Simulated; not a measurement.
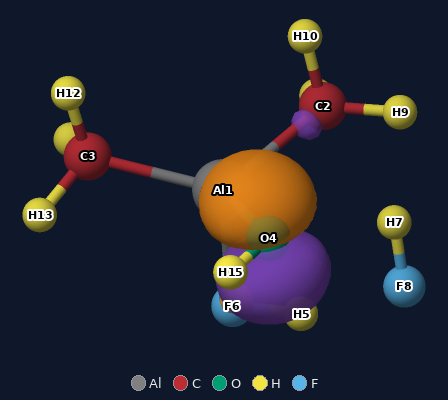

Figure. C2H8AlFO···HF. The HOMO−1 at ±0.2 Å⁻³ᐟ² (orange and purple are the two phases), seen at a tilt.

The reactant side of a reaction path; geometry: PBE0-D4/def2-TZVP.

Computed with RKS PBE0-D4/def2-TZVPP.

Input

```
crystal:
  periodic: [false, false, false]
  atoms:
    - {symbol: Al, position_ang: [-0.264700, 0.330394, -0.304719]}
    - {symbol: C, position_ang: [1.559804, -0.362104, 0.109975]}
    - {symbol: C, position_ang: [-1.280746, -0.513593, -1.738129]}
    - {symbol: O, position_ang: [-0.313751, 2.010533, 0.028686]}
    - {symbol: H, position_ang: [-0.655836, -0.220451, 2.044647]}
    - {symbol: F, position_ang: [-1.264344, -0.353213, 1.300725]}
    - {symbol: H, position_ang: [1.150357, 0.068293, 1.926008]}
    - {symbol: F, position_ang: [0.640129, 0.018500, 2.734495]}
    - {symbol: H, position_ang: [2.262895, 0.180976, 0.763821]}
    - {symbol: H, position_ang: [2.048468, -0.248926, -0.866977]}
    - {symbol: H, position_ang: [1.624288, -1.427690, 0.348320]}
    - {symbol: H, position_ang: [-0.877962, -0.248430, -2.720961]}
    - {symbol: H, position_ang: [-2.331721, -0.208410, -1.731440]}
    - {symbol: H, position_ang: [-1.260382, -1.605549, -1.667840]}
    - {symbol: H, position_ang: [-1.036497, 2.579571, -0.226508]}
basis:
  gaussian: {orbitals: def2-TZVPP}
hamiltonian: {xc: pbe0, dispersion: d4}
output: {orbitals: {seedname: orbitals}}
```

Command:

```sh
dft run in.yaml --threads 4 --pin off --events-out ev --progress --plain --max-ram 46080MiB --backend cuda --devices 0, --max-vram 37GiB
```

Q: What is the character of this orbital?

A: Its weight (Hirshfeld) is mainly on O4 (about 75 %); largely a lone pair of O4. Its energy is −8.50 eV.

Cost: the PBE0-D4/def2-TZVPP run behind this (15 atoms in its input) needed 1.9 s on one NVIDIA H100 GPU, with 4 threads of AMD EPYC 7R13. The host and GPU were shared with other jobs. The program was a development build.
